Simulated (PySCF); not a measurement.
# H2O: NMR shifts at several levels of theory, part 2 of 2

PySCF 2.14.0. Atoms count from 0. Earlier steps stand in the parts before.

## Step 8: Nuclear shieldings: LC-wPBE/pcseg-1

The job: settings as JSON, then the geometry in Å.

```
{"job": {"kind": "nmr", "xc": "LC-wPBE", "basis": "pcseg-1", "pop": false}, "charge": 0, "multiplicity": 1}
O      0.004291     0.378521    -0.002555
H     -0.768585    -0.189524    -0.011120
H      0.775774    -0.191535     0.001121
```

With the program's defaults for keys left out, this is: GIAO LC-wPBE/pcseg-1 NMR shielding, non-relativistic, gas phase.

What it wrote:

```text
coarse grid: 2328 points
cycle   1  E = -76.2902667886  dE = -8.376e-02  |g| = 5.652e-01  |ddm| = 1.304e+00
cycle   2  E = -76.3041223131  dE = -1.386e-02  |g| = 5.175e-01  |ddm| = 5.932e-01
cycle   3  E = -76.3491900410  dE = -4.507e-02  |g| = 2.612e-02  |ddm| = 2.820e-01
cycle   4  E = -76.3493199776  dE = -1.299e-04  |g| = 4.251e-03  |ddm| = 1.528e-02
cycle   5  E = -76.3493260472  dE = -6.070e-06  |g| = 3.864e-04  |ddm| = 4.738e-03
final grid: 21952 points
cycle   6  E = -76.3668816555  dE = -8.868e-06  |g| = 8.736e-04  |ddm| = 5.509e-03
cycle   7  E = -76.3668818536  dE = -1.981e-07  |g| = 2.815e-04  |ddm| = 8.817e-04
cycle   8  E = -76.3668819024  dE = -4.877e-08  |g| = 2.261e-04  |ddm| = 3.459e-04
cycle   9  E = -76.3668818784  dE =  2.402e-08  |g| = 1.663e-05  |ddm| = 1.321e-04
cycle  10  E = -76.3668818786  dE = -2.062e-10  |g| = 4.936e-06  |ddm| = 3.945e-05
converged SCF energy = -76.3668818786

GIAO shielding tensors (ppm)
atom      isotropic    diamagn.    paramagn.     s11        s22        s33       span
  0 O      343.571     384.153     -40.581    321.044    343.216    366.454     45.411
  1 H       31.094      31.050       0.044     23.941     25.371     43.969     20.028
  2 H       31.092      31.045       0.047     23.940     25.370     43.967     20.026
```

It took 0.43 s on 1 thread of Intel Xeon at 2.30GHz, shared host.

This run: δ O0 0.0, H1 0.83 ppm (means over like atoms).

## Step 9: Nuclear shieldings: HSE06/pcseg-1

The job: settings as JSON, then the geometry in Å.

```
{"job": {"kind": "nmr", "xc": "HSE06", "basis": "pcseg-1", "pop": false}, "charge": 0, "multiplicity": 1}
O      0.004291     0.378521    -0.002555
H     -0.768585    -0.189524    -0.011120
H      0.775774    -0.191535     0.001121
```

With the program's defaults for keys left out, this is: GIAO HSE06/pcseg-1 NMR shielding, non-relativistic, gas phase.

What it wrote:

```text
coarse grid: 2328 points
cycle   1  E = -76.2456657834  dE =  6.026e-03  |g| = 6.244e-01  |ddm| = 1.336e+00
cycle   2  E = -76.1804044741  dE =  6.526e-02  |g| = 8.653e-01  |ddm| = 8.560e-01
cycle   3  E = -76.3166245011  dE = -1.362e-01  |g| = 2.321e-02  |ddm| = 5.168e-01
cycle   4  E = -76.3167231199  dE = -9.862e-05  |g| = 2.699e-03  |ddm| = 1.288e-02
cycle   5  E = -76.3167243085  dE = -1.189e-06  |g| = 2.829e-04  |ddm| = 1.401e-03
final grid: 21952 points
cycle   6  E = -76.3304408767  dE = -8.414e-06  |g| = 1.929e-03  |ddm| = 6.489e-03
cycle   7  E = -76.3304403089  dE =  5.678e-07  |g| = 2.661e-03  |ddm| = 2.538e-03
cycle   8  E = -76.3304415563  dE = -1.247e-06  |g| = 4.160e-05  |ddm| = 1.499e-03
cycle   9  E = -76.3304415567  dE = -3.386e-10  |g| = 9.820e-06  |ddm| = 3.054e-05
converged SCF energy = -76.3304415567

GIAO shielding tensors (ppm)
atom      isotropic    diamagn.    paramagn.     s11        s22        s33       span
  0 O      339.282     384.059     -44.777    315.863    341.110    360.874     45.011
  1 H       31.181      30.951       0.230     24.061     25.547     43.935     19.873
  2 H       31.180      30.946       0.234     24.061     25.546     43.933     19.872
```

Run time: 0.48 s. Hardware: 1 thread of Intel Xeon at 2.30GHz, shared host.

Key values: δ O0 0.0, H1 0.69 ppm (means over like atoms).

## Step 10: Shielding tensors: revPBE/pcseg-1

The job: settings as JSON, then the geometry in Å.

```
{"job": {"kind": "nmr", "xc": "revPBE", "basis": "pcseg-1", "pop": false}, "charge": 0, "multiplicity": 1}
O      0.004291     0.378521    -0.002555
H     -0.768585    -0.189524    -0.011120
H      0.775774    -0.191535     0.001121
```

Level: GIAO revPBE/pcseg-1 NMR shielding, non-relativistic, gas phase.

What it wrote:

```text
coarse grid: 2328 points
cycle   1  E = -76.2724765511  dE =  5.087e-02  |g| = 6.961e-01  |ddm| = 1.364e+00
cycle   2  E = -76.0917625958  dE =  1.807e-01  |g| = 1.194e+00  |ddm| = 1.156e+00
cycle   3  E = -76.3609095460  dE = -2.691e-01  |g| = 2.940e-02  |ddm| = 7.797e-01
cycle   4  E = -76.3610800194  dE = -1.705e-04  |g| = 5.273e-03  |ddm| = 1.994e-02
cycle   5  E = -76.3610847361  dE = -4.717e-06  |g| = 7.705e-04  |ddm| = 2.793e-03
final grid: 21952 points
cycle   6  E = -76.3818218801  dE = -9.783e-06  |g| = 5.365e-03  |ddm| = 1.095e-02
cycle   7  E = -76.3818123795  dE =  9.501e-06  |g| = 9.042e-03  |ddm| = 8.321e-03
cycle   8  E = -76.3818268663  dE = -1.449e-05  |g| = 1.882e-04  |ddm| = 5.289e-03
cycle   9  E = -76.3818268740  dE = -7.739e-09  |g| = 5.202e-06  |ddm| = 1.504e-04
cycle  10  E = -76.3818268740  dE = -4.732e-12  |g| = 9.027e-07  |ddm| = 3.665e-06
converged SCF energy = -76.3818268740

GIAO shielding tensors (ppm)
atom      isotropic    diamagn.    paramagn.     s11        s22        s33       span
  0 O      336.655     382.858     -46.203    312.171    341.723    356.071     43.900
  1 H       31.590      31.203       0.387     24.625     26.246     43.899     19.274
  2 H       31.589      31.199       0.390     24.624     26.246     43.897     19.273
```

Run time: 0.35 s. Hardware: 1 thread of Intel Xeon at 2.30GHz, shared host.

In short: δ O0 0.0, H1 0.32 ppm (means over like atoms).

## Step 11: Shielding tensors: OLYP/pcseg-1

The job: settings as JSON, then the geometry in Å.

```
{"job": {"kind": "nmr", "xc": "OLYP", "basis": "pcseg-1", "pop": false}, "charge": 0, "multiplicity": 1}
O      0.004291     0.378521    -0.002555
H     -0.768585    -0.189524    -0.011120
H      0.775774    -0.191535     0.001121
```

Method: GIAO OLYP/pcseg-1 NMR shielding, non-relativistic, gas phase.

What it wrote:

```text
coarse grid: 2328 points
cycle   1  E = -76.2687998456  dE =  5.057e-02  |g| = 7.052e-01  |ddm| = 1.372e+00
cycle   2  E = -76.0877844548  dE =  1.810e-01  |g| = 1.191e+00  |ddm| = 1.214e+00
cycle   3  E = -76.3603690187  dE = -2.726e-01  |g| = 2.815e-02  |ddm| = 8.221e-01
cycle   4  E = -76.3605292023  dE = -1.602e-04  |g| = 5.380e-03  |ddm| = 2.031e-02
cycle   5  E = -76.3605341160  dE = -4.914e-06  |g| = 7.710e-04  |ddm| = 2.771e-03
final grid: 21952 points
cycle   6  E = -76.3819288976  dE = -1.054e-05  |g| = 8.485e-03  |ddm| = 1.490e-02
cycle   7  E = -76.3819053281  dE =  2.357e-05  |g| = 1.418e-02  |ddm| = 1.315e-02
cycle   8  E = -76.3819413908  dE = -3.606e-05  |g| = 1.983e-04  |ddm| = 8.508e-03
cycle   9  E = -76.3819413992  dE = -8.368e-09  |g| = 8.838e-06  |ddm| = 1.563e-04
cycle  10  E = -76.3819413992  dE = -1.447e-11  |g| = 7.126e-07  |ddm| = 6.415e-06
converged SCF energy = -76.3819413992

GIAO shielding tensors (ppm)
atom      isotropic    diamagn.    paramagn.     s11        s22        s33       span
  0 O      337.728     382.458     -44.730    313.748    344.318    355.118     41.370
  1 H       31.511      31.192       0.319     24.520     26.135     43.878     19.358
  2 H       31.510      31.188       0.323     24.519     26.135     43.876     19.357
```

Wall time 0.47 s (1 thread of Intel Xeon at 2.30GHz, shared host).

This run: δ O0 0.0, H1 0.39 ppm (means over like atoms).

## Step 12: Nuclear shieldings: HCTH407/pcseg-1

The job: settings as JSON, then the geometry in Å.

```
{"job": {"kind": "nmr", "xc": "HCTH407", "basis": "pcseg-1", "pop": false}, "charge": 0, "multiplicity": 1}
O      0.004291     0.378521    -0.002555
H     -0.768585    -0.189524    -0.011120
H      0.775774    -0.191535     0.001121
```

Level: GIAO HCTH407/pcseg-1 NMR shielding, non-relativistic, gas phase.

What it wrote:

```text
coarse grid: 2328 points
cycle   1  E = -76.2792029183  dE =  5.474e-02  |g| = 7.372e-01  |ddm| = 1.377e+00
cycle   2  E = -76.0909220538  dE =  1.883e-01  |g| = 1.226e+00  |ddm| = 1.213e+00
cycle   3  E = -76.3790487430  dE = -2.881e-01  |g| = 2.699e-02  |ddm| = 8.104e-01
cycle   4  E = -76.3791934827  dE = -1.447e-04  |g| = 5.267e-03  |ddm| = 1.783e-02
cycle   5  E = -76.3791981435  dE = -4.661e-06  |g| = 7.386e-04  |ddm| = 2.713e-03
final grid: 21952 points
cycle   6  E = -76.3971949083  dE = -1.351e-05  |g| = 1.364e-03  |ddm| = 1.137e-02
cycle   7  E = -76.3971945678  dE =  3.406e-07  |g| = 1.914e-03  |ddm| = 1.925e-03
cycle   8  E = -76.3971952105  dE = -6.428e-07  |g| = 2.133e-04  |ddm| = 1.223e-03
cycle   9  E = -76.3971952192  dE = -8.611e-09  |g| = 1.081e-05  |ddm| = 1.314e-04
cycle  10  E = -76.3971952192  dE = -1.997e-11  |g| = 1.487e-06  |ddm| = 6.765e-06
converged SCF energy = -76.3971952192

GIAO shielding tensors (ppm)
atom      isotropic    diamagn.    paramagn.     s11        s22        s33       span
  0 O      336.737     383.218     -46.481    312.057    340.829    357.326     45.269
  1 H       31.401      31.130       0.271     24.399     25.997     43.808     19.409
  2 H       31.400      31.126       0.274     24.398     25.996     43.806     19.408
```

Run time: 0.4 s. Hardware: 1 thread of Intel Xeon at 2.30GHz, shared host.

This run: δ O0 0.0, H1 0.43 ppm (means over like atoms).

## Step 13: Shielding tensors: wB97X/pcseg-1

The job: settings as JSON, then the geometry in Å.

```
{"job": {"kind": "nmr", "xc": "wB97X", "basis": "pcseg-1", "pop": false}, "charge": 0, "multiplicity": 1}
O      0.004291     0.378521    -0.002555
H     -0.768585    -0.189524    -0.011120
H      0.775774    -0.191535     0.001121
```

Method: GIAO wB97X/pcseg-1 NMR shielding, non-relativistic, gas phase.

What it wrote:

```text
coarse grid: 2328 points
cycle   1  E = -76.3114955941  dE = -7.673e-02  |g| = 5.619e-01  |ddm| = 1.307e+00
cycle   2  E = -76.3220469325  dE = -1.055e-02  |g| = 5.317e-01  |ddm| = 5.945e-01
cycle   3  E = -76.3701209694  dE = -4.807e-02  |g| = 2.474e-02  |ddm| = 2.905e-01
cycle   4  E = -76.3702372507  dE = -1.163e-04  |g| = 4.006e-03  |ddm| = 1.350e-02
cycle   5  E = -76.3702424323  dE = -5.182e-06  |g| = 3.215e-04  |ddm| = 4.264e-03
final grid: 21952 points
cycle   6  E = -76.3861984637  dE = -1.388e-05  |g| = 3.466e-03  |ddm| = 8.927e-03
cycle   7  E = -76.3861988494  dE = -3.857e-07  |g| = 3.284e-03  |ddm| = 3.615e-03
cycle   8  E = -76.3862007094  dE = -1.860e-06  |g| = 1.548e-04  |ddm| = 1.840e-03
cycle   9  E = -76.3862007225  dE = -1.301e-08  |g| = 2.677e-05  |ddm| = 3.184e-04
cycle  10  E = -76.3862007229  dE = -4.685e-10  |g| = 4.476e-06  |ddm| = 6.473e-05
converged SCF energy = -76.3862007229

GIAO shielding tensors (ppm)
atom      isotropic    diamagn.    paramagn.     s11        s22        s33       span
  0 O      340.880     384.149     -43.268    317.624    341.544    363.473     45.849
  1 H       31.181      31.055       0.126     24.056     25.513     43.976     19.920
  2 H       31.180      31.050       0.130     24.055     25.512     43.974     19.919
```

Wall time 0.23 s (1 thread of Intel Xeon at 2.30GHz, shared host).

This run: δ O0 0.0, H1 0.79 ppm (means over like atoms).

## Step 14: Side by side: NMR shifts

Isotropic shieldings (ppm), means over like atoms, with basis size and wall time:

| run | H1 | O0 | functions | time |
| --- | --- | --- | --- | --- |
| mPW1PW91/pcseg-1 | 31.19 | 338.5 | 24 | 0.3 s |
| WP04/pcseg-1 | 31.17 | 325.4 | 24 | 0.34 s |
| B97-2/pcseg-1 | 31.28 | 336.8 | 24 | 0.28 s |
| BHandHLYP/pcseg-1 | 30.96 | 339.9 | 24 | 0.28 s |
| CAM-B3LYP/pcseg-1 | 31.06 | 343.2 | 24 | 0.36 s |
| wB97X-D/pcseg-1 | 31.18 | 338.6 | 24 | 0.34 s |
| LC-wPBE/pcseg-1 | 31.09 | 343.6 | 24 | 0.43 s |
| HSE06/pcseg-1 | 31.18 | 339.3 | 24 | 0.48 s |
| revPBE/pcseg-1 | 31.59 | 336.7 | 24 | 0.35 s |
| OLYP/pcseg-1 | 31.51 | 337.7 | 24 | 0.47 s |
| HCTH407/pcseg-1 | 31.40 | 336.7 | 24 | 0.4 s |
| wB97X/pcseg-1 | 31.18 | 340.9 | 24 | 0.23 s |

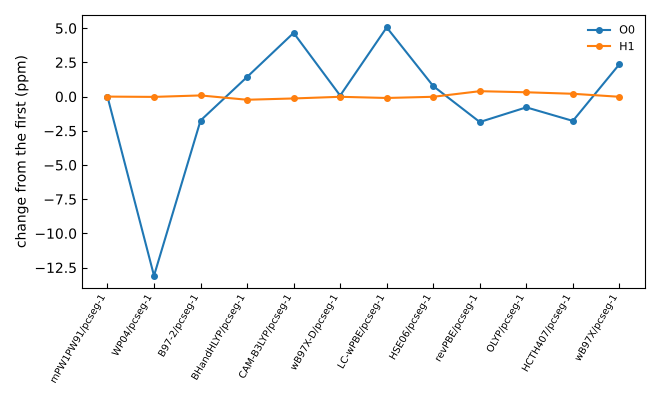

How the tabulated atoms move from run to run.

## Step 15: Summary of results

What follows sums up all 2 parts.

| quantity | value |
| --- | --- |
| 1H shifts against TMS (mPW1PW91/pcseg-1, means over atoms taken as alike) | 0.72 ppm |
| shieldings of O (mPW1PW91/pcseg-1) | O0 338.5 ppm |
| range of the shielding of O0 | 325.4 to 343.6 ppm |

What this shows: Single values in the summary come from the first run of each kind that ended normally (mPW1PW91/pcseg-1), which need not be the best level. At mPW1PW91/pcseg-1: The widest tensor belongs to O0: span 45 ppm, with a paramagnetic part of -46 ppm. Across the 12 runs the shielding of O0 moves most, between 325.4 (WP04/pcseg-1) and 343.6 ppm (LC-wPBE/pcseg-1).
